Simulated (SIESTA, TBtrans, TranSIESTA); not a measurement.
# 7 atomic layers of AlAs(001), As-terminated, between Au(100) leads (relaxed at zero bias, lead layers held): electron transport, part 3 of 4

A study of how the conductance of 7 atomic layers of AlAs(001), As-terminated, between Au(100) leads (relaxed at zero bias, lead layers held) changes with the level of theory. The current runs along the third cell vector; the first and last atoms are layers of the leads.

SIESTA 5.4.2, TranSIESTA 5.4.2 and TBtrans 5.4.2; PBE, numerical atomic orbitals (DZP), PseudoDojo norm-conserving files converted to PSML; other levels are named step by step (the session's first sound run).

So far, conductance (G₀): step 5 (T(E) at 0 V) 0.0842. Also open channels of the lead: step 5 1.92.

## (6) Self-consistent junction, 0 V, case periodic cell

This step: PBE, numerical atomic orbitals (DZP), PseudoDojo norm-conserving files converted to PSML; periodic run of the junction (SIESTA 5.4.2).

Changed here: periodic cell. A periodic run needs no contour and no self-energies in its cycle; at zero bias it agrees with the open one where the leads screen well.

DEV.fdf reads:

```
SystemLabel DEV
NumberOfAtoms 33
NumberOfSpecies 3
%block ChemicalSpeciesLabel
  1 79 Au
  2 33 As
  3 13 Al
%endblock ChemicalSpeciesLabel
LatticeConstant 1.0 Ang
%block LatticeVectors
  4.170000 0.000000 0.000000
  0.000000 4.170000 0.000000
  0.000000 0.000000 36.595226
%endblock LatticeVectors
AtomicCoordinatesFormat Ang
%block AtomicCoordinatesAndAtomicSpecies
  0.000000 0.000000 1.042500 1
  2.085000 2.085000 1.042500 1
  2.085000 0.000000 3.127500 1
  0.000000 2.085000 3.127500 1
  0.000000 0.000000 5.212500 1
  2.085000 2.085000 5.212500 1
  2.085000 0.000000 7.297500 1
  0.000000 2.085000 7.297500 1
  -0.000000 -0.000000 9.342999 1
  2.085000 2.085000 9.322512 1
  2.085000 0.000000 11.267863 1
  -0.000000 2.085000 11.516236 1
  0.000000 -0.000000 13.147071 2
  2.085000 0.000000 14.501297 3
  2.085000 2.085000 15.873901 2
  -0.000000 2.085000 17.254845 3
  -0.000000 0.000000 18.636817 2
  2.085000 -0.000000 20.009375 3
  2.085000 2.085000 21.364842 2
  2.085000 -0.000000 23.241411 1
  -0.000000 2.085000 22.993969 1
  0.000000 -0.000000 25.203987 1
  2.085000 2.085000 25.181250 1
  2.085000 0.000000 27.242297 1
  0.000000 2.085000 27.245717 1
  0.000000 0.000000 29.297726 1
  2.085000 2.085000 29.297726 1
  2.085000 0.000000 31.382726 1
  0.000000 2.085000 31.382726 1
  0.000000 0.000000 33.467726 1
  2.085000 2.085000 33.467726 1
  2.085000 0.000000 35.552726 1
  0.000000 2.085000 35.552726 1
%endblock AtomicCoordinatesAndAtomicSpecies
XC.Functional GGA
XC.Authors PBE
PAO.BasisSize DZP
PAO.EnergyShift 0.01 Ry
PAO.SplitNorm 0.15
Mesh.Cutoff 300 Ry
ElectronicTemperature 300 K
Spin non-polarized
MaxSCFIterations 200
SCF.MustConverge true
SCF.DM.Tolerance 0.0001
SCF.H.Tolerance 0.001 eV
SCF.Mixer.Method Pulay
SCF.Mixer.Weight 0.05
SCF.Mixer.History 10
WriteMullikenPop 1
%block kgrid.MonkhorstPack
  6 0 0 0.0
  0 6 0 0.0
  0 0 2 0.0
%endblock kgrid.MonkhorstPack
%block TS.Elecs
  Left
  Right
%endblock TS.Elecs
%block TS.Elec.Left
  HS ELEC.TSHS
  DM-init bulk
  chemical-potential Left
  semi-inf-direction -A3
  electrode-position 1
  bulk true
  Eta 0.0001 eV
  Out-of-core true
  tbt.Out-of-core false
%endblock TS.Elec.Left
%block TS.Elec.Right
  HS ELEC.TSHS
  DM-init bulk
  chemical-potential Right
  semi-inf-direction +A3
  electrode-position end -1
  bulk true
  Eta 0.0001 eV
  Out-of-core true
  tbt.Out-of-core false
%endblock TS.Elec.Right
%block TS.ChemPots
  Left
  Right
%endblock TS.ChemPots
%block TS.ChemPot.Left
  mu V/2
  contour.eq
    begin
      C-Left
      T-Left
    end
%endblock TS.ChemPot.Left
%block TS.Contour.C-Left
  part circle
  from -130.0 eV + V/2 to -10 kT + V/2
  points 40
  method g-legendre
%endblock TS.Contour.C-Left
%block TS.Contour.T-Left
  part tail
  from prev to inf
  points 10
  method g-fermi
%endblock TS.Contour.T-Left
%block TS.ChemPot.Right
  mu -V/2
  contour.eq
    begin
      C-Right
      T-Right
    end
%endblock TS.ChemPot.Right
%block TS.Contour.C-Right
  part circle
  from -130.0 eV - V/2 to -10 kT - V/2
  points 40
  method g-legendre
%endblock TS.Contour.C-Right
%block TS.Contour.T-Right
  part tail
  from prev to inf
  points 10
  method g-fermi
%endblock TS.Contour.T-Right
TS.Elecs.Neglect.Principal true
TS.Contours.Eq.Pole 2.5 eV
%block TS.Contours.nEq
  neq
%endblock TS.Contours.nEq
%block TS.Contour.nEq.neq
  part line
  from -|V|/2 - 5 kT to |V|/2 + 5 kT
  delta 0.02 eV
  method mid-rule
%endblock TS.Contour.nEq.neq
Diag.ParallelOverK true
SaveElectrostaticPotential true
DM.UseSaveDM true
SolutionMethod diagon
TS.HS.Save true
```

Command:

```
OMP_NUM_THREADS=1 mpirun -n 4 siesta DEV.fdf > periodic.scf0.out
```

The program printed:

```text
[...]
initatomlists: Number of atoms, orbitals, and projectors:     33   605   776
siesta: k-grid: Number of k-points = 46
Attempting to read DM from file... Failed...
InitMesh: MESH = 48 x 48 x 384 = 884736
[...]
iscf     Eharris(eV)        E_KS(eV)     FreeEng(eV)     dDmax    Ef(eV) dHmax(eV)
[...]
scf:   25  -116548.686991  -116548.686991  -116548.714974  0.000040 -2.141742  0.001259
   scf:   26  -116548.686991  -116548.686991  -116548.714974  0.000054 -2.141847  0.001337
   scf:   27  -116548.686992  -116548.686991  -116548.714974  0.000034 -2.141880  0.001077
   scf:   28  -116548.686992  -116548.686992  -116548.714974  0.000021 -2.141881  0.000698
[...]
SCF Convergence by DM+H criterion
max |DM_out - DM_in|         :     0.0000211236
max |H_out - H_in|      (eV) :     0.0006975544
SCF cycle converged after 28 iterations
siesta:         Total = -116548.686992
siesta:         Fermi =      -2.141881
Job completed
```

Elapsed: 5.2 min, on 4 MPI ranks of Arm Neoverse V1, shared host; peak memory 1.4 GiB.

Counted from each run's Fermi level, the end layer's on-site energies lie 0.011 eV from those of the bulk electrode, a small step on average.

## (7) Transmission at zero bias, case periodic cell

This step: PBE, numerical atomic orbitals (DZP), PseudoDojo norm-conserving files converted to PSML; Hamiltonian of the periodic cell between leads' self-energies (TBtrans 5.4.2).

TBT.fdf reads:

```
TS.Voltage 0 eV
TBT.HS DEV.TSHS
%block TBT.k
  12 0 0 0.0
  0 12 0 0.0
  0 0 1 0.0
%endblock TBT.k
%block TBT.Contour.line
  from -0.62 eV to 0.62 eV
  delta 0.04 eV
  method mid-rule
%endblock TBT.Contour.line
TBT.T.Bulk true
TBT.DOS.Gf true
TBT.T.Eig 0
TBT.Elecs.Eta 0.0001 eV
%include DEV.fdf
```

Command:

```
OMP_NUM_THREADS=1 mpirun -n 4 tbtrans TBT.fdf > periodic.tbt0.out
```

The program printed:

```text
[set-up: chosen lines alone; mixer, timer, moment and ruler lines and repeats of a warning are left out throughout]
                           *  WELCOME TO TBtrans  *
reinit: Reading from file TBT.fdf
reinit: System Label: DEV
tbt: Number of transport k-points = 74
tbt: Electronic temperature (reference)             =  300.0000 K
tbt: No applied bias
tbt:           >> Electrodes <<
tbt: >> Left
tbt:   Chemical shift                               =    0.000000 eV
tbt:   Electronic temperature                       =  300.000000 K
[...]
tbt:   Electronic temperature                       =  300.000000 K
tbt:   Electrode self-energy imaginary Eta          =  0.1000E-03 eV
ts:              >> TBtrans contour <<
 Left principal cell is perfect!
 Right principal cell is perfect!
Region (17): [A]-device
  [ 9 -- 25 ]
  [ 1 -- 8 ]
  [ 9 -- 14 ]
  [ 26 -- 33 ]
  [ 20 -- 25 ]
Region (4): [TRI] device region
tbt: [memory] sum of electrode and sparse: 10.394 MB
tbt: Estimated file size of DEV.TBT.nc: 5.330 MB
[...]
Currents (ensure entire Fermi function window):
Left -> Right, V [V] / I [A]:  0.00000     V /  0.00000     A
Left -> Right, V [V] / P [W]:  0.00000     V /  0.00000     W
```

It took 3.8 min on 4 MPI ranks; peak memory 0.22 GiB.

One spin. Table of transmission by energy, zero at the Fermi level:

| energy (eV) | transmission |
| --- | --- |
| -0.600 | 0.0785 |
| -0.520 | 0.0805 |
| -0.400 | 0.114 |
| -0.360 | 0.115 |
| -0.320 | 0.102 |
| -0.240 | 0.0932 |
| -0.120 | 0.104 |
| -0.080 | 0.109 |
| -0.040 | 0.0993 |
| 0.000 | 0.0821 |
| 0.040 | 0.0768 |
| 0.120 | 0.104 |
| 0.240 | 0.121 |
| 0.320 | 0.146 |
| 0.400 | 0.108 |
| 0.520 | 0.102 |
| 0.600 | 0.107 |

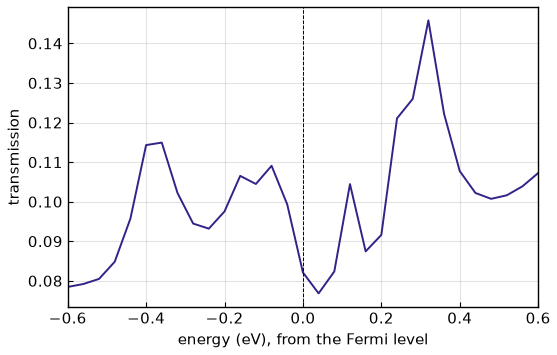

Transmission, plotted against energy.

The conductance is 0.0876 G0, 4.1 % over that of the case PBE, DZP. Per area that is a resistance of 0.0256 Ω µm².

## (8) The junction at zero bias, case basis SZP, periodic cell

This step: PBE, numerical atomic orbitals (SZP), PseudoDojo norm-conserving files converted to PSML; periodic run of the junction (SIESTA 5.4.2).

Changed here: basis SZP, periodic cell. A smaller basis is cheaper as a rule and a larger one more complete; the conductance shows what that is worth. The electrode was run again at this level first.

DEV.fdf, as its differences from that of step 6:

```diff
@@ -52,3 +52,3 @@
 XC.Authors PBE
-PAO.BasisSize DZP
+PAO.BasisSize SZP
 PAO.EnergyShift 0.01 Ry
```

Command:

```
OMP_NUM_THREADS=1 mpirun -n 4 siesta DEV.fdf > szp.scf0.out
```

The program printed:

```text
[...]
initatomlists: Number of atoms, orbitals, and projectors:     33   421   776
siesta: k-grid: Number of k-points = 46
Attempting to read DM from file... Failed...
InitMesh: MESH = 48 x 48 x 384 = 884736
[...]
iscf     Eharris(eV)        E_KS(eV)     FreeEng(eV)     dDmax    Ef(eV) dHmax(eV)
[...]
scf:   22  -116534.628796  -116534.628793  -116534.655304  0.000094 -2.128463  0.005044
   scf:   23  -116534.628795  -116534.628795  -116534.655314  0.000201 -2.128521  0.003542
   scf:   24  -116534.628786  -116534.628791  -116534.655318  0.000100 -2.128484  0.000947
   scf:   25  -116534.628788  -116534.628789  -116534.655318  0.000022 -2.128574  0.000773
[...]
SCF Convergence by DM+H criterion
max |DM_out - DM_in|         :     0.0000215979
max |H_out - H_in|      (eV) :     0.0007730986
SCF cycle converged after 25 iterations
siesta:         Total = -116534.628789
siesta:         Fermi =      -2.128574
Job completed
```

Run time: 2.1 min. Hardware: 4 MPI ranks; peak memory 1.2 GiB.

Counted from each run's Fermi level, the end layer's on-site energies lie 0.014 eV from those of the bulk electrode, a small step on average. The largest force on an atom between the electrode layers is 0.69 eV/Å.

## (9) T(E) at 0 V, case basis SZP, periodic cell

This step: PBE, numerical atomic orbitals (SZP), PseudoDojo norm-conserving files converted to PSML; Hamiltonian of the periodic cell between leads' self-energies (TBtrans 5.4.2).

TBT.fdf is that of step 7.

Command:

```
OMP_NUM_THREADS=1 mpirun -n 4 tbtrans TBT.fdf > szp.tbt0.out
```

The program printed:

```text
[set-up: chosen lines alone; mixer, timer, moment and ruler lines and repeats of a warning are left out throughout]
                           *  WELCOME TO TBtrans  *
reinit: Reading from file TBT.fdf
reinit: System Label: DEV
tbt: Number of transport k-points = 74
tbt: Electronic temperature (reference)             =  300.0000 K
tbt: No applied bias
tbt:           >> Electrodes <<
tbt: >> Left
tbt:   Chemical shift                               =    0.000000 eV
tbt:   Electronic temperature                       =  300.000000 K
[...]
tbt:   Electronic temperature                       =  300.000000 K
tbt:   Electrode self-energy imaginary Eta          =  0.1000E-03 eV
ts:              >> TBtrans contour <<
 Left principal cell is perfect!
 Right principal cell is perfect!
Region (17): [A]-device
  [ 9 -- 25 ]
  [ 1 -- 8 ]
  [ 9 -- 14 ]
  [ 26 -- 33 ]
  [ 20 -- 25 ]
Region (4): [TRI] device region
tbt: [memory] sum of electrode and sparse: 6.373 MB
tbt: Estimated file size of DEV.TBT.nc: 3.718 MB
[...]
Currents (ensure entire Fermi function window):
Left -> Right, V [V] / I [A]:  0.00000     V /  0.00000     A
Left -> Right, V [V] / P [W]:  0.00000     V /  0.00000     W
```

It took 77 s on 4 MPI ranks; peak memory 0.2 GiB.

One spin. The transmission by energy, zero at the Fermi level:

| energy (eV) | transmission |
| --- | --- |
| -0.600 | 0.0774 |
| -0.480 | 0.0814 |
| -0.400 | 0.108 |
| -0.320 | 0.0888 |
| -0.200 | 0.0987 |
| -0.160 | 0.0997 |
| -0.080 | 0.109 |
| 0.000 | 0.0689 |
| 0.080 | 0.0914 |
| 0.200 | 0.0909 |
| 0.320 | 0.122 |
| 0.480 | 0.0846 |
| 0.600 | 0.0894 |

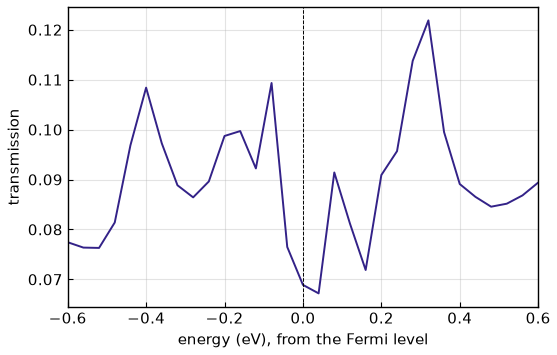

Transmission, plotted against energy.

The conductance is 0.0754 G0, 10 % under that of the case PBE, DZP. Per area that is a resistance of 0.0298 Ω µm².

## (10) Self-consistent junction, 0 V, case functional LDA, periodic cell

This step: LDA, numerical atomic orbitals (DZP), PseudoDojo norm-conserving files converted to PSML; periodic run of the junction (SIESTA 5.4.2).

Changed here: functional LDA, periodic cell. The functional moves the levels of the channel against the Fermi level. The electrode was run again at this level first.

DEV.fdf, as its differences from that of step 8:

```diff
@@ -50,5 +50,5 @@
 %endblock AtomicCoordinatesAndAtomicSpecies
-XC.Functional GGA
-XC.Authors PBE
-PAO.BasisSize SZP
+XC.Functional LDA
+XC.Authors PW92
+PAO.BasisSize DZP
 PAO.EnergyShift 0.01 Ry
```

Command:

```
OMP_NUM_THREADS=1 mpirun -n 4 siesta DEV.fdf > lda.scf0.out
```

The program printed:

```text
[...]
initatomlists: Number of atoms, orbitals, and projectors:     33   605   776
siesta: k-grid: Number of k-points = 46
Attempting to read DM from file... Failed...
InitMesh: MESH = 48 x 48 x 384 = 884736
[...]
iscf     Eharris(eV)        E_KS(eV)     FreeEng(eV)     dDmax    Ef(eV) dHmax(eV)
[...]
scf:   21  -116083.335709  -116083.335682  -116083.364370  0.000704 -2.518640  0.006576
   scf:   22  -116083.335695  -116083.335689  -116083.364377  0.000303 -2.518798  0.002347
   scf:   23  -116083.335693  -116083.335691  -116083.364379  0.000072 -2.518963  0.001553
   scf:   24  -116083.335692  -116083.335692  -116083.364379  0.000029 -2.519063  0.000982
[...]
SCF Convergence by DM+H criterion
max |DM_out - DM_in|         :     0.0000290329
max |H_out - H_in|      (eV) :     0.0009821989
SCF cycle converged after 24 iterations
siesta:         Total = -116083.335692
siesta:         Fermi =      -2.519063
Job completed
```

Wall time 4.6 min (4 MPI ranks); peak memory 1.4 GiB.

Counted from each run's Fermi level, the end layer's on-site energies lie 0.012 eV from those of the bulk electrode, a small step on average. The largest force on an atom between the electrode layers is 0.44 eV/Å.

## (11) Transmission at zero bias, case functional LDA, periodic cell

This step: LDA, numerical atomic orbitals (DZP), PseudoDojo norm-conserving files converted to PSML; Hamiltonian of the periodic cell between leads' self-energies (TBtrans 5.4.2).

TBT.fdf is that of step 9.

Command:

```
OMP_NUM_THREADS=1 mpirun -n 4 tbtrans TBT.fdf > lda.tbt0.out
```

The program printed:

```text
[set-up: chosen lines alone; mixer, timer, moment and ruler lines and repeats of a warning are left out throughout]
                           *  WELCOME TO TBtrans  *
reinit: Reading from file TBT.fdf
reinit: System Label: DEV
tbt: Number of transport k-points = 74
tbt: Electronic temperature (reference)             =  300.0000 K
tbt: No applied bias
tbt:           >> Electrodes <<
tbt: >> Left
tbt:   Chemical shift                               =    0.000000 eV
tbt:   Electronic temperature                       =  300.000000 K
[...]
tbt:   Chemical shift                               =    0.000000 eV
tbt:   Electronic temperature                       =  300.000000 K
tbt:   Electrode self-energy imaginary Eta          =  0.1000E-03 eV
ts:              >> TBtrans contour <<
 Left principal cell is perfect!
 Right principal cell is perfect!
Region (17): [A]-device
  [ 9 -- 25 ]
  [ 1 -- 8 ]
  [ 9 -- 14 ]
  [ 26 -- 33 ]
Region (4): [TRI] device region
tbt: [memory] sum of electrode and sparse: 10.326 MB
tbt: Estimated file size of DEV.TBT.nc: 5.329 MB
[...]
Currents (ensure entire Fermi function window):
Left -> Right, V [V] / I [A]:  0.00000     V /  0.00000     A
Left -> Right, V [V] / P [W]:  0.00000     V /  0.00000     W
```

The job ended after 3.8 min (4 MPI ranks; peak memory 0.22 GiB).

One spin. Transmission against energy, zero at the Fermi level:

| energy (eV) | transmission |
| --- | --- |
| -0.600 | 0.0832 |
| -0.520 | 0.0860 |
| -0.440 | 0.101 |
| -0.400 | 0.117 |
| -0.360 | 0.125 |
| -0.320 | 0.116 |
| -0.240 | 0.103 |
| -0.160 | 0.114 |
| -0.120 | 0.119 |
| -0.040 | 0.139 |
| 0.000 | 0.102 |
| 0.040 | 0.0917 |
| 0.120 | 0.113 |
| 0.160 | 0.109 |
| 0.240 | 0.132 |
| 0.320 | 0.169 |
| 0.400 | 0.130 |
| 0.440 | 0.122 |
| 0.520 | 0.122 |
| 0.600 | 0.130 |

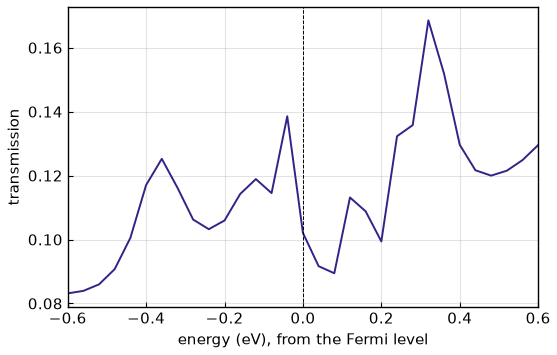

Transmission, plotted against energy.

The conductance is 0.108 G0, 29 % over that of the case PBE, DZP. Per area that is a resistance of 0.0208 Ω µm², or 19.6 fΩ m² once the contact resistance of the lead's 1.908 channels (thermal mean) is taken off.

## (12) The junction at zero bias

This step: PBE, numerical atomic orbitals (DZP), PseudoDojo norm-conserving files converted to PSML; periodic run of the junction (SIESTA 5.4.2).

 The transverse mesh named in this case acts in the transmission step alone.

DEV.fdf, as its differences from that of step 10:

```diff
@@ -50,4 +50,4 @@
 %endblock AtomicCoordinatesAndAtomicSpecies
-XC.Functional LDA
-XC.Authors PW92
+XC.Functional GGA
+XC.Authors PBE
 PAO.BasisSize DZP
```

Command:

```
OMP_NUM_THREADS=1 mpirun -n 4 siesta DEV.fdf > dense.scf0.out
```

The program printed:

```text
[...]
initatomlists: Number of atoms, orbitals, and projectors:     33   605   776
siesta: k-grid: Number of k-points = 46
Attempting to read DM from file... Failed...
InitMesh: MESH = 48 x 48 x 384 = 884736
[...]
iscf     Eharris(eV)        E_KS(eV)     FreeEng(eV)     dDmax    Ef(eV) dHmax(eV)
[...]
scf:   25  -116548.686991  -116548.686991  -116548.714974  0.000040 -2.141742  0.001259
   scf:   26  -116548.686991  -116548.686991  -116548.714974  0.000054 -2.141847  0.001337
   scf:   27  -116548.686992  -116548.686991  -116548.714974  0.000034 -2.141880  0.001077
   scf:   28  -116548.686992  -116548.686992  -116548.714974  0.000021 -2.141881  0.000698
[...]
SCF Convergence by DM+H criterion
max |DM_out - DM_in|         :     0.0000211236
max |H_out - H_in|      (eV) :     0.0006975544
SCF cycle converged after 28 iterations
siesta:         Total = -116548.686992
siesta:         Fermi =      -2.141881
Job completed
```

Run time: 5.2 min. Hardware: 4 MPI ranks; peak memory 1.4 GiB.

Counted from each run's Fermi level, the end layer's on-site energies lie 0.011 eV from those of the bulk electrode, a small step on average.

(Continued in part 4 of 4.)

[Logs are printed without paths, hosts, clocks, repeated set-up lines and the standing remarks that a program may print on its own settings, such as how far it seeks lower states.]

[Hosts, paths, dates, database ids (printed as entryN), source tags and the programs' standing remarks are cut or masked in the printed files.]

[The hand estimate by Mott's formula is printed only where it lies within 25 % of the full integral.]
